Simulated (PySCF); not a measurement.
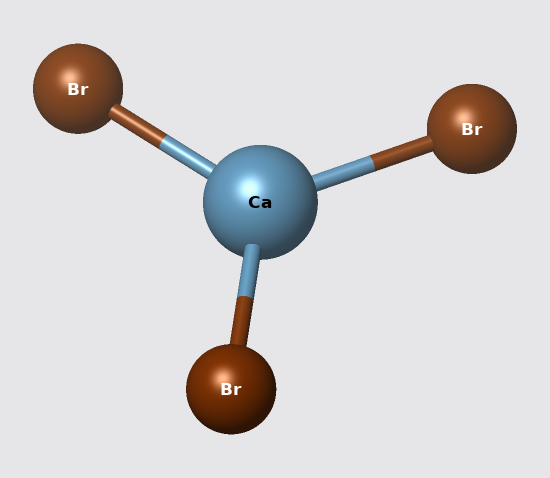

A ball-and-stick model of a molecule. Every bond is drawn as one stick, whatever its order.

Charge −1, singlet.

Description:

The species is CaBr3(-). This geometry has D3h symmetry. All atoms lie on one plane. Coordination: 1 Ca trigonal planar.

More results for the same structure follow; atom numbers are the same in all pictures, views and colours differ. The computed structure is the end point of a PBE0/def2-TZVPD optimisation.

### Geometry

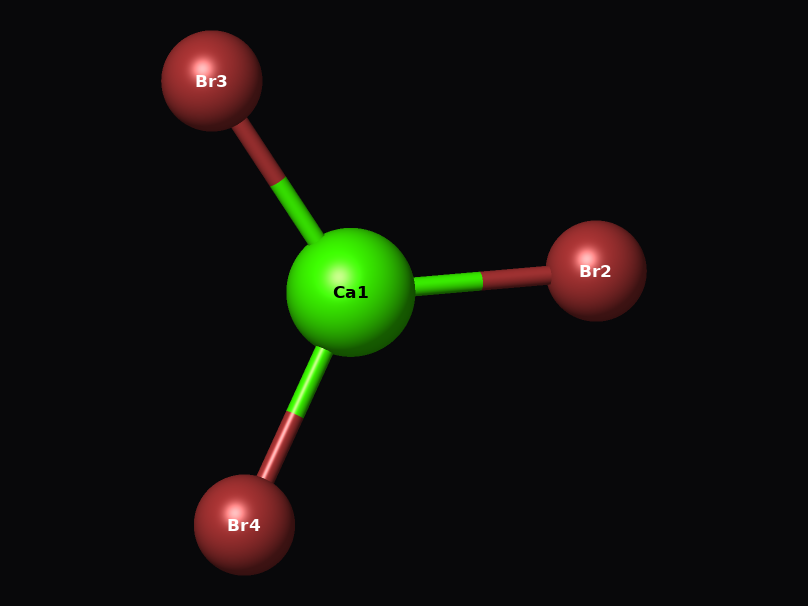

Numbered structure.

Give the bond lengths.

```
   bond  length (Å)
Ca1–Br2       2.704
Ca1–Br3       2.704
Ca1–Br4       2.704
```

### Vibrations

Harmonic vibrations computed with RKS-based PBE0, Ca def2-TZVPD, Br def2-TZVPD; non-relativistic; density fitting (PySCF 2.14.0) at a stationary point of the same level.

How many vibrational modes are there, and where do they lie?

Answer. 6 modes: 47, 47, 77, 147, 272, 272 cm⁻¹.

### Thermal motion

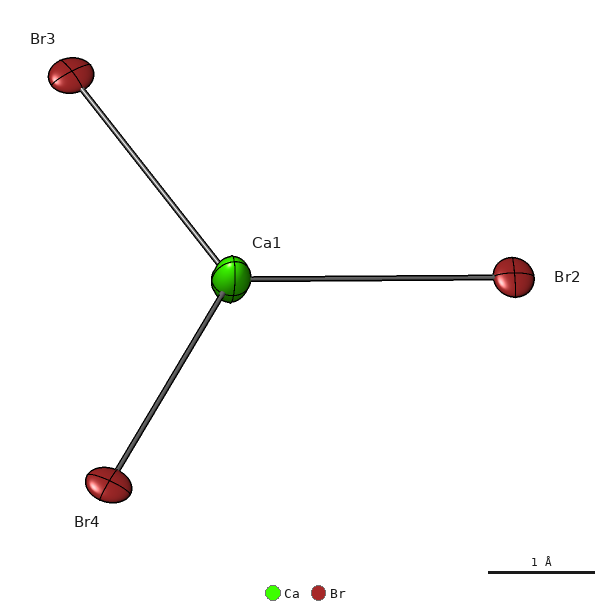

Displacement ellipsoids at the 50 % level, enlarged 2 times, from the internal vibrations of the free molecule (harmonic, no overall translation or rotation; no half-axis is drawn under 0.075 Å). Vibrations computed with RKS-based PBE0, Ca def2-TZVPD, Br def2-TZVPD; non-relativistic; density fitting (PySCF 2.14.0). Temperature: 100 K.

Give the displacement parameters, one line for each set of equivalent atoms.

```json
{"atom": "Ca1", "U_eq (Å²)": "0.0055", "rms amplitudes (Å)": "0.060, 0.060, 0.096"}
{"atom": "Br2, Br3, Br4", "U_eq (Å²)": "0.0032", "rms amplitudes (Å)": "0.016, 0.063, 0.073"}
```

### Charges

The questions are on atomic polar tensor charges. Properties computed with RKS-based PBE0, Ca def2-TZVPD, Br def2-TZVPD; non-relativistic; density fitting (PySCF 2.14.0).

Give the atomic polar tensor charges atom by atom.

```tsv
atom	value (e)
Ca1	1.44
Br2	−0.81
Br3	−0.81
Br4	−0.81
```

Time and hardware: the PySCF run behind this (4 atoms in its input) took 3 min of wall time on 8 threads (processor not recorded).
